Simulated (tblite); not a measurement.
## CH5AlClN: geometry relaxation (part 1 of 2)

System: CH5AlClN.
Method: GFN2-xTB, R-SCC (tblite 0.8.0).

The geometry comes from this level: PBE0-D4/def2-TZVP.

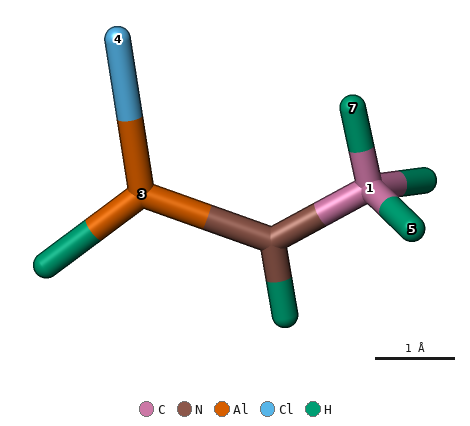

Fig. 1: The starting structure (stick view, seen at a tilt; atoms are numbered from 1 in the order of the input). Sticks mark near contacts.

**Input file (script.py)**
```python
# GFN2-xTB geometry optimisation
import json
import numpy as np
from tblite.interface import Calculator
from tblite.interface import symbols_to_numbers
from scipy.optimize import minimize

symbols = list(map(str, np.loadtxt("geom.xyz", skiprows=2, usecols=0, dtype=str, ndmin=1)))
numbers = np.array(symbols_to_numbers(symbols))
positions = np.loadtxt("geom.xyz", skiprows=2, usecols=(1, 2, 3), ndmin=2) / 0.5291772

calculator = Calculator("GFN2-xTB", numbers, positions, charge=0, uhf=0)
calculator.set("verbosity", 0)
calculator.set("accuracy", 0.01)
last, frames, energies, grads = [None], [], [], []

def fun(x):
    calculator.update(x.reshape(-1, 3))
    last[0] = calculator.singlepoint(last[0])
    return float(last[0].get('energy')), last[0].get('gradient').ravel()

def show(x):
    e, g = fun(x)
    frames.append(x.reshape(-1, 3).tolist())
    energies.append(e)
    grads.append(g.reshape(-1, 3).tolist())
    print(f"{len(energies) - 1:4d} {e:16.9f} {np.abs(g).max():12.3e} {np.linalg.norm(g):12.3e}")

print("step      energy/Eh       max grad     grad norm")
show(positions.ravel())
opt = minimize(fun, positions.ravel(), jac=True, method="BFGS", callback=show, options={"gtol": 3e-05, "maxiter": 500})
print("converged:", opt.success, "-", opt.message)
fun(opt.x)
result = last[0]
final = opt.x.reshape(-1, 3)
print("final geometry (angstrom)")
for s, p in zip(symbols, final * 0.529177210903):
    print(f"{s:<2} {p[0]:12.6f} {p[1]:12.6f} {p[2]:12.6f}")
print(f"E(total): {result.get('energy') * 627.5095:.8f} kcal/mol")
eps = np.atleast_2d(result.get("orbital-energies")) * 27.211386
occ = np.atleast_2d(result.get("orbital-occupations"))
filled = occ.sum(axis=0) if eps.shape[0] == 1 else occ[0]
homo = np.nonzero(filled > 0.5)[0].max()
print("  MO   occupation   energy/eV")
for i in range(max(0, homo - 4), min(eps.shape[1], homo + 5)):
    print(f"{i + 1:4d} {filled[i]:10.4f} {eps[0, i]:12.4f}")
mu = result.get("dipole") * 2.541746
print(f"|mu|: {np.linalg.norm(mu):.4f} D, components " + " ".join(f"{c:.4f}" for c in mu))
q = result.get("charges")
print("Charges:", " ".join(f"{s}{i + 1}={c:+.4f}" for i, (s, c) in enumerate(zip(symbols, q))))
out = {k: np.asarray(result.get(k)).tolist() for k in ("energy", "gradient", "charges", "dipole", "orbital-energies", "orbital-occupations")}
out.update(symbols=symbols, positions=(positions * 0.529177210903).tolist(), final=final.tolist(), frames=frames, step_energies=energies, grads=grads, success=bool(opt.success))
json.dump(out, open("results.json", "w"))
```

**File geom.xyz**
```
9

C      0.028900     0.778500    -1.025000
N      0.123600    -0.496400    -0.343900
Al    -0.042100    -0.867100     1.366100
Cl    -0.436800     0.728800     2.673300
H      0.959000     1.039800    -1.542200
H     -0.780900     0.792500    -1.763200
H     -0.175600     1.570200    -0.301800
H      0.313300    -1.255600    -0.982100
H      0.099100    -2.337000     1.901900
```

Run on 1 thread of Intel Xeon @ 2.50GHz (Skylake/Cascade Lake), 189 GiB of memory available, shared host.

Run as:
```bash
python script.py
```

**What the program printed**
```
step      energy/Eh       max grad     grad norm
   0    -13.314980364    3.044e-02    4.244e-02
   1    -13.316469970    1.832e-02    2.845e-02
   2    -13.317738691    6.389e-03    1.140e-02
   3    -13.317841619    5.579e-03    8.825e-03
   4    -13.318001061    3.422e-03    5.589e-03
   5    -13.318098657    2.471e-03    5.831e-03
   6    -13.318135383    2.784e-03    5.741e-03
   7    -13.318197693    2.728e-03    5.021e-03
   8    -13.318281296    2.555e-03    4.760e-03
   9    -13.318319679    2.462e-03    5.051e-03
  10    -13.318368333    2.154e-03    4.931e-03
  11    -13.318413216    1.617e-03    4.073e-03
  12    -13.318441442    1.351e-03    3.277e-03
  13    -13.318459781    1.618e-03    3.066e-03
  14    -13.318477258    1.510e-03    3.100e-03
  15    -13.318496645    1.213e-03    3.040e-03
  16    -13.318514279    1.233e-03    2.772e-03
  17    -13.318527773    1.178e-03    2.626e-03
  18    -13.318540548    1.197e-03    2.786e-03
  19    -13.318557996    1.448e-03    3.221e-03
  20    -13.318582293    2.332e-03    3.695e-03
  21    -13.318609988    2.631e-03    3.749e-03
  22    -13.318633198    1.856e-03    3.231e-03
  23    -13.318649334    1.444e-03    2.744e-03
  24    -13.318662984    1.509e-03    2.867e-03
  25    -13.318681806    1.937e-03    3.648e-03
  26    -13.318712164    2.899e-03    4.727e-03
  27    -13.318760135    3.314e-03    5.462e-03
  28    -13.318820768    2.607e-03    4.687e-03
  29    -13.318850478    1.209e-03    2.544e-03
  30    -13.318859217    6.418e-04    1.154e-03
  31    -13.318861278    6.470e-04    9.838e-04
  32    -13.318863142    6.147e-04    9.932e-04
  33    -13.318865895    5.292e-04    1.034e-03
  34    -13.318868870    4.415e-04    1.006e-03
  35    -13.318871103    4.818e-04    9.232e-04
  36    -13.318872655    4.035e-04    8.866e-04
  37    -13.318874365    4.273e-04    8.931e-04
  38    -13.318876513    3.886e-04    8.466e-04
  39    -13.318878228    2.812e-04    5.904e-04
  40    -13.318878876    1.589e-04    2.723e-04
  41    -13.318879001    8.878e-05    1.573e-04
  42    -13.318879039    6.724e-05    1.336e-04
  43    -13.318879079    5.375e-05    1.104e-04
  44    -13.318879112    3.205e-05    7.691e-05
  45    -13.318879128    1.790e-05    3.807e-05
converged: True - Optimization terminated successfully.
final geometry (angstrom)
C      0.035654     0.790062    -1.091127
N      0.107747    -0.431498    -0.293678
Al    -0.061889    -0.797743     1.444096
Cl    -0.439938     0.542966     2.908486
H      0.978509     0.982123    -1.612771
H     -0.764978     0.733954    -1.835315
H     -0.168535     1.631989    -0.430296
H      0.297871    -1.226627    -0.896424
H      0.104058    -2.271528     1.790130
E(total): -8357.72318220 kcal/mol
  MO   occupation   energy/eV
   8     2.0000     -12.1075
   9     2.0000     -12.1054
  10     2.0000     -11.6856
  11     2.0000     -11.2716
  12     2.0000     -10.0104
  13     0.0000      -6.1166
  14     0.0000      -4.6097
  15     0.0000      -3.0672
  16     0.0000      -2.2086
|mu|: 1.6782 D, components 0.2346 -0.1656 -1.6534
Charges: C1=-0.0217 N2=-0.3255 Al3=+0.3365 Cl4=-0.1475 H5=+0.0326 H6=+0.0326 H7=+0.0528 H8=+0.1616 H9=-0.1214
```

**Trajectory as extended XYZ (Å, eV, eV/Å), 46 frames, from step=0 to step=45**
```
9
Properties=species:S:1:pos:R:3:forces:R:3 step=0 energy=-362.31907
C     0.0289    0.7785   -1.0250   -0.0138   0.4120  -0.3596
N     0.1236   -0.4964   -0.3439    0.0457  -0.1933  -0.1400
Al   -0.0421   -0.8671    1.3661   -0.2626   0.4400   1.5652
Cl   -0.4368    0.7288    2.6733    0.2065  -0.9252  -0.5832
H     0.9590    1.0398   -1.5422    0.0131  -0.0635   0.0008
H    -0.7809    0.7925   -1.7632    0.0057  -0.0650  -0.0005
H    -0.1756    1.5702   -0.3018    0.0073  -0.1013   0.0583
H     0.3133   -1.2556   -0.9821    0.0412  -0.0326  -0.2876
H     0.0991   -2.3370    1.9019   -0.0431   0.5288  -0.2534
9
Properties=species:S:1:pos:R:3:forces:R:3 step=1 energy=-362.35961
C     0.0288    0.7827   -1.0287   -0.0020   0.1670  -0.1742
N     0.1241   -0.4984   -0.3453   -0.0028  -0.0956   0.1299
Al   -0.0448   -0.8626    1.3822   -0.1681   0.3361   0.9420
Cl   -0.4347    0.7193    2.6673    0.1502  -0.7031  -0.3904
H     0.9591    1.0392   -1.5422    0.0554  -0.0319  -0.0378
H    -0.7808    0.7918   -1.7632   -0.0332  -0.0448  -0.0496
H    -0.1755    1.5692   -0.3012    0.0032  -0.0681   0.0532
H     0.3137   -1.2559   -0.9851    0.0385  -0.0312  -0.2679
H     0.0987   -2.3316    1.8993   -0.0411   0.4716  -0.2052
9
Properties=species:S:1:pos:R:3:forces:R:3 step=2 energy=-362.39413
C     0.0287    0.7885   -1.0346    0.0108  -0.1968   0.1372
N     0.1241   -0.5016   -0.3418   -0.0199  -0.0464   0.2077
Al   -0.0503   -0.8517    1.4133    0.0413  -0.0988  -0.2117
Cl   -0.4298    0.6966    2.6545   -0.0078  -0.0673   0.1364
H     0.9608    1.0381   -1.5433    0.0741  -0.0088  -0.0656
H    -0.7818    0.7904   -1.7647   -0.0505  -0.0268  -0.0821
H    -0.1754    1.5669   -0.2995    0.0012  -0.0207   0.0149
H     0.3150   -1.2569   -0.9936   -0.0158   0.1371  -0.0304
H     0.0974   -2.3165    1.8927   -0.0333   0.3285  -0.1063
9
Properties=species:S:1:pos:R:3:forces:R:3 step=3 energy=-362.39693
C     0.0288    0.7868   -1.0334    0.0094  -0.1413   0.0847
N     0.1239   -0.5022   -0.3400   -0.0108  -0.0391   0.1288
Al   -0.0500   -0.8526    1.4118    0.0250  -0.0485  -0.1406
Cl   -0.4298    0.6957    2.6557   -0.0025  -0.0875   0.1176
H     0.9615    1.0380   -1.5439    0.0357  -0.0281  -0.0371
H    -0.7823    0.7901   -1.7654   -0.0163  -0.0358  -0.0443
H    -0.1754    1.5667   -0.2994    0.0032  -0.0301   0.0089
H     0.3148   -1.2556   -0.9939   -0.0149   0.1235  -0.0220
H     0.0970   -2.3132    1.8916   -0.0287   0.2869  -0.0960
9
Properties=species:S:1:pos:R:3:forces:R:3 step=4 energy=-362.40127
C     0.0290    0.7834   -1.0315    0.0053  -0.0498   0.0132
N     0.1237   -0.5037   -0.3363    0.0006  -0.0006  -0.0035
Al   -0.0497   -0.8533    1.4106    0.0062   0.0277  -0.0787
Cl   -0.4295    0.6916    2.6579   -0.0046  -0.0756   0.1204
H     0.9627    1.0371   -1.5451   -0.0255  -0.0605   0.0106
H    -0.7829    0.7890   -1.7668    0.0379  -0.0517   0.0183
H    -0.1753    1.5657   -0.2990    0.0070  -0.0444  -0.0050
H     0.3145   -1.2522   -0.9951   -0.0099   0.0788  -0.0114
H     0.0961   -2.3041    1.8884   -0.0169   0.1760  -0.0640
9
Properties=species:S:1:pos:R:3:forces:R:3 step=5 energy=-362.40393
C     0.0293    0.7794   -1.0296   -0.0009   0.0496  -0.0494
N     0.1235   -0.5052   -0.3328    0.0092   0.0460  -0.1230
Al   -0.0495   -0.8532    1.4087   -0.0158   0.1270  -0.0177
Cl   -0.4292    0.6856    2.6621   -0.0085  -0.0534   0.1264
H     0.9634    1.0352   -1.5460   -0.0668  -0.0846   0.0488
H    -0.7827    0.7869   -1.7679    0.0736  -0.0649   0.0665
H    -0.1751    1.5638   -0.2987    0.0088  -0.0493  -0.0147
H     0.3140   -1.2474   -0.9967    0.0013   0.0051  -0.0167
H     0.0949   -2.2915    1.8839   -0.0009   0.0245  -0.0200
9
Properties=species:S:1:pos:R:3:forces:R:3 step=6 energy=-362.40493
C     0.0294    0.7786   -1.0294   -0.0023   0.0628  -0.0528
N     0.1234   -0.5051   -0.3328    0.0092   0.0461  -0.1234
Al   -0.0496   -0.8519    1.4077   -0.0196   0.1431  -0.0060
Cl   -0.4292    0.6832    2.6649   -0.0104  -0.0422   0.1285
H     0.9630    1.0337   -1.5459   -0.0517  -0.0767   0.0423
H    -0.7820    0.7856   -1.7676    0.0590  -0.0611   0.0563
H    -0.1749    1.5628   -0.2987    0.0064  -0.0370  -0.0094
H     0.3139   -1.2458   -0.9975    0.0062  -0.0211  -0.0260
H     0.0945   -2.2872    1.8823    0.0032  -0.0139  -0.0095
9
Properties=species:S:1:pos:R:3:forces:R:3 step=7 energy=-362.40662
C     0.0295    0.7779   -1.0294   -0.0030   0.0614  -0.0451
N     0.1235   -0.5046   -0.3339    0.0084   0.0274  -0.0968
Al   -0.0498   -0.8486    1.4060   -0.0207   0.1403   0.0059
Cl   -0.4294    0.6796    2.6702   -0.0132  -0.0240   0.1309
H     0.9621    1.0309   -1.5453   -0.0108  -0.0519   0.0186
H    -0.7806    0.7831   -1.7668    0.0199  -0.0476   0.0225
H    -0.1746    1.5610   -0.2988    0.0008  -0.0096   0.0031
H     0.3138   -1.2441   -0.9988    0.0117  -0.0493  -0.0376
H     0.0940   -2.2815    1.8800    0.0069  -0.0467  -0.0015
9
Properties=species:S:1:pos:R:3:forces:R:3 step=8 energy=-362.40890
C     0.0297    0.7775   -1.0301   -0.0019   0.0356  -0.0233
N     0.1237   -0.5033   -0.3370    0.0072  -0.0249  -0.0287
Al   -0.0505   -0.8406    1.4027   -0.0171   0.0974   0.0253
Cl   -0.4300    0.6731    2.6821   -0.0178   0.0078   0.1314
H     0.9608    1.0253   -1.5443    0.0702   0.0048  -0.0334
H    -0.7780    0.7781   -1.7653   -0.0582  -0.0135  -0.0497
H    -0.1742    1.5578   -0.2989   -0.0093   0.0427   0.0238
H     0.3138   -1.2417   -1.0019    0.0173  -0.0796  -0.0479
H     0.0932   -2.2723    1.8758    0.0097  -0.0701   0.0026
9
Properties=species:S:1:pos:R:3:forces:R:3 step=9 energy=-362.40994
C     0.0297    0.7778   -1.0309    0.0008   0.0089  -0.0141
N     0.1240   -0.5029   -0.3393    0.0064  -0.0530   0.0088
Al   -0.0511   -0.8349    1.4011   -0.0113   0.0485   0.0343
Cl   -0.4305    0.6697    2.6905   -0.0192   0.0213   0.1266
H     0.9607    1.0221   -1.5441    0.0978   0.0365  -0.0566
H    -0.7772    0.7750   -1.7649   -0.0869   0.0102  -0.0801
H    -0.1740    1.5565   -0.2986   -0.0120   0.0609   0.0242
H     0.3140   -1.2414   -1.0042    0.0161  -0.0772  -0.0410
H     0.0929   -2.2681    1.8736    0.0083  -0.0561  -0.0020
9
Properties=species:S:1:pos:R:3:forces:R:3 step=10 energy=-362.41127
C     0.0298    0.7783   -1.0322    0.0053  -0.0245  -0.0128
N     0.1244   -0.5031   -0.3423    0.0047  -0.0673   0.0385
Al   -0.0520   -0.8274    1.3998   -0.0030  -0.0184   0.0439
Cl   -0.4315    0.6659    2.7025   -0.0179   0.0265   0.1108
H     0.9620    1.0189   -1.5445    0.0922   0.0644  -0.0662
H    -0.7773    0.7716   -1.7656   -0.0870   0.0389  -0.0890
H    -0.1740    1.5559   -0.2981   -0.0091   0.0588   0.0041
H     0.3145   -1.2422   -1.0073    0.0104  -0.0569  -0.0189
H     0.0927   -2.2642    1.8709    0.0044  -0.0215  -0.0105
9
Properties=species:S:1:pos:R:3:forces:R:3 step=11 energy=-362.41249
C     0.0300    0.7787   -1.0338    0.0092  -0.0456  -0.0204
N     0.1249   -0.5044   -0.3447    0.0017  -0.0505   0.0430
Al   -0.0529   -0.8207    1.3996    0.0031  -0.0655   0.0485
Cl   -0.4327    0.6630    2.7150   -0.0128   0.0159   0.0831
H     0.9644    1.0170   -1.5459    0.0428   0.0723  -0.0520
H    -0.7787    0.7691   -1.7674   -0.0467   0.0595  -0.0634
H    -0.1741    1.5562   -0.2976    0.0003   0.0284  -0.0355
H     0.3152   -1.2440   -1.0105    0.0021  -0.0270   0.0128
H     0.0926   -2.2612    1.8684    0.0003   0.0125  -0.0161
9
Properties=species:S:1:pos:R:3:forces:R:3 step=12 energy=-362.41325
C     0.0302    0.7785   -1.0351    0.0095  -0.0419  -0.0275
N     0.1252   -0.5059   -0.3455   -0.0013  -0.0142   0.0261
Al   -0.0535   -0.8179    1.4007    0.0037  -0.0645   0.0427
Cl   -0.4336    0.6617    2.7232   -0.0064  -0.0045   0.0560
H     0.9666    1.0172   -1.5475   -0.0155   0.0578  -0.0268
H    -0.7804    0.7688   -1.7696    0.0053   0.0608  -0.0242
H    -0.1742    1.5570   -0.2979    0.0099  -0.0090  -0.0695
H     0.3156   -1.2457   -1.0121   -0.0039  -0.0064   0.0371
H     0.0926   -2.2599    1.8669   -0.0013   0.0219  -0.0139
9
Properties=species:S:1:pos:R:3:forces:R:3 step=13 energy=-362.41375
C     0.0304    0.7777   -1.0363    0.0072  -0.0247  -0.0290
N     0.1253   -0.5071   -0.3453   -0.0037   0.0184   0.0084
Al   -0.0537   -0.8176    1.4022    0.0009  -0.0333   0.0298
Cl   -0.4341    0.6612    2.7279   -0.0007  -0.0252   0.0346
H     0.9678    1.0185   -1.5490   -0.0524   0.0357  -0.0078
H    -0.7815    0.7698   -1.7713    0.0410   0.0490   0.0040
H    -0.1742    1.5575   -0.2990    0.0150  -0.0323  -0.0832
H     0.3158   -1.2470   -1.0123   -0.0067   0.0015   0.0501
H     0.0926   -2.2593    1.8660   -0.0006   0.0110  -0.0070
9
Properties=species:S:1:pos:R:3:forces:R:3 step=14 energy=-362.41423
C     0.0307    0.7766   -1.0376    0.0037  -0.0037  -0.0250
N     0.1254   -0.5080   -0.3448   -0.0058   0.0429  -0.0022
Al   -0.0539   -0.8178    1.4040   -0.0028   0.0095   0.0110
Cl   -0.4346    0.6602    2.7326    0.0046  -0.0446   0.0148
H     0.9682    1.0202   -1.5504   -0.0666   0.0120   0.0017
H    -0.7819    0.7714   -1.7729    0.0584   0.0297   0.0174
H    -0.1739    1.5576   -0.3012    0.0153  -0.0387  -0.0776
H     0.3159   -1.2480   -1.0118   -0.0078   0.0028   0.0577
H     0.0926   -2.2586    1.8652    0.0011  -0.0098   0.0021
9
Properties=species:S:1:pos:R:3:forces:R:3 step=15 energy=-362.41476
C     0.0312    0.7753   -1.0395   -0.0002   0.0154  -0.0154
N     0.1254   -0.5083   -0.3443   -0.0077   0.0559  -0.0022
Al   -0.0542   -0.8174    1.4059   -0.0054   0.0484  -0.0120
Cl   -0.4351    0.6581    2.7391    0.0091  -0.0598  -0.0037
H     0.9677    1.0221   -1.5521   -0.0547  -0.0102  -0.0010
H    -0.7815    0.7733   -1.7745    0.0540   0.0052   0.0125
H    -0.1734    1.5569   -0.3048    0.0099  -0.0243  -0.0512
H     0.3159   -1.2491   -1.0106   -0.0082   0.0010   0.0624
H     0.0926   -2.2573    1.8639    0.0031  -0.0315   0.0108
9
Properties=species:S:1:pos:R:3:forces:R:3 step=16 energy=-362.41524
C     0.0316    0.7741   -1.0416   -0.0030   0.0249  -0.0042
N     0.1253   -0.5078   -0.3441   -0.0085   0.0523   0.0078
Al   -0.0546   -0.8157    1.4073   -0.0045   0.0577  -0.0290
Cl   -0.4356    0.6549    2.7466    0.0109  -0.0629  -0.0143
H     0.9665    1.0234   -1.5538   -0.0194  -0.0230  -0.0154
H    -0.7804    0.7749   -1.7759    0.0282  -0.0163  -0.0097
H    -0.1727    1.5559   -0.3090    0.0004   0.0077  -0.0122
H     0.3158   -1.2501   -1.0088   -0.0080  -0.0013   0.0634
H     0.0925   -2.2558    1.8625    0.0039  -0.0393   0.0136
9
Properties=species:S:1:pos:R:3:forces:R:3 step=17 energy=-362.41560
C     0.0319    0.7735   -1.0434   -0.0040   0.0261   0.0020
N     0.1251   -0.5066   -0.3441   -0.0080   0.0388   0.0188
Al   -0.0550   -0.8133    1.4077   -0.0006   0.0328  -0.0319
Cl   -0.4359    0.6512    2.7529    0.0093  -0.0528  -0.0133
H     0.9654    1.0238   -1.5554    0.0180  -0.0251  -0.0308
H    -0.7790    0.7757   -1.7772   -0.0022  -0.0280  -0.0337
H    -0.1722    1.5551   -0.3123   -0.0080   0.0394   0.0192
H     0.3156   -1.2508   -1.0066   -0.0075  -0.0022   0.0605
H     0.0925   -2.2549    1.8615    0.0030  -0.0290   0.0092
9
Properties=species:S:1:pos:R:3:forces:R:3 step=18 energy=-362.41595
C     0.0321    0.7734   -1.0450   -0.0040   0.0264   0.0017
N     0.1249   -0.5050   -0.3439   -0.0067   0.0248   0.0244
Al   -0.0554   -0.8107    1.4076    0.0045  -0.0107  -0.0232
Cl   -0.4360    0.6473    2.7584    0.0057  -0.0350  -0.0048
H     0.9646    1.0236   -1.5571    0.0449  -0.0232  -0.0397
H    -0.7778    0.7758   -1.7786   -0.0255  -0.0333  -0.0490
H    -0.1719    1.5550   -0.3149   -0.0133   0.0615   0.0361
H     0.3154   -1.2514   -1.0039   -0.0067  -0.0017   0.0540
H     0.0926   -2.2544    1.8606    0.0012  -0.0088   0.0004
9
Properties=species:S:1:pos:R:3:forces:R:3 step=19 energy=-362.41643
C     0.0324    0.7738   -1.0470   -0.0037   0.0300  -0.0052
N     0.1244   -0.5025   -0.3433   -0.0049   0.0133   0.0227
Al   -0.0558   -0.8077    1.4072    0.0100  -0.0673  -0.0032
Cl   -0.4360    0.6417    2.7651    0.0004  -0.0103   0.0092
H     0.9642    1.0233   -1.5600    0.0608  -0.0219  -0.0394
H    -0.7766    0.7757   -1.7813   -0.0407  -0.0364  -0.0525
H    -0.1716    1.5558   -0.3180   -0.0155   0.0745   0.0388
H     0.3149   -1.2523   -0.9992   -0.0055   0.0009   0.0416
H     0.0927   -2.2541    1.8596   -0.0009   0.0171  -0.0120
9
Properties=species:S:1:pos:R:3:forces:R:3 step=20 energy=-362.41709
C     0.0326    0.7749   -1.0502   -0.0031   0.0364  -0.0170
N     0.1236   -0.4985   -0.3418   -0.0029   0.0086   0.0120
Al   -0.0562   -0.8047    1.4070    0.0138  -0.1199   0.0259
Cl   -0.4360    0.6335    2.7745   -0.0055   0.0169   0.0247
H     0.9643    1.0227   -1.5648    0.0588  -0.0242  -0.0250
H    -0.7753    0.7753   -1.7861   -0.0417  -0.0385  -0.0379
H    -0.1714    1.5581   -0.3221   -0.0132   0.0732   0.0215
H     0.3141   -1.2536   -0.9916   -0.0039   0.0080   0.0216
H     0.0928   -2.2539    1.8581   -0.0023   0.0394  -0.0258
9
Properties=species:S:1:pos:R:3:forces:R:3 step=21 energy=-362.41784
C     0.0329    0.7767   -1.0544   -0.0022   0.0388  -0.0265
N     0.1226   -0.4935   -0.3396   -0.0017   0.0127  -0.0020
Al   -0.0565   -0.8030    1.4076    0.0128  -0.1353   0.0516
Cl   -0.4360    0.6236    2.7858   -0.0092   0.0348   0.0333
H     0.9652    1.0221   -1.5712    0.0366  -0.0302   0.0022
H    -0.7744    0.7746   -1.7926   -0.0261  -0.0391  -0.0059
H    -0.1714    1.5621   -0.3271   -0.0061   0.0557  -0.0152
H     0.3130   -1.2553   -0.9815   -0.0027   0.0215  -0.0025
H     0.0930   -2.2536    1.8562   -0.0014   0.0411  -0.0350
```

Run time: the tblite run behind this (9 atoms in its input) took 2 s (wall time) on one thread of Intel Xeon at 2.5 GHz (Skylake/Cascade Lake). The machine was shared with other jobs.
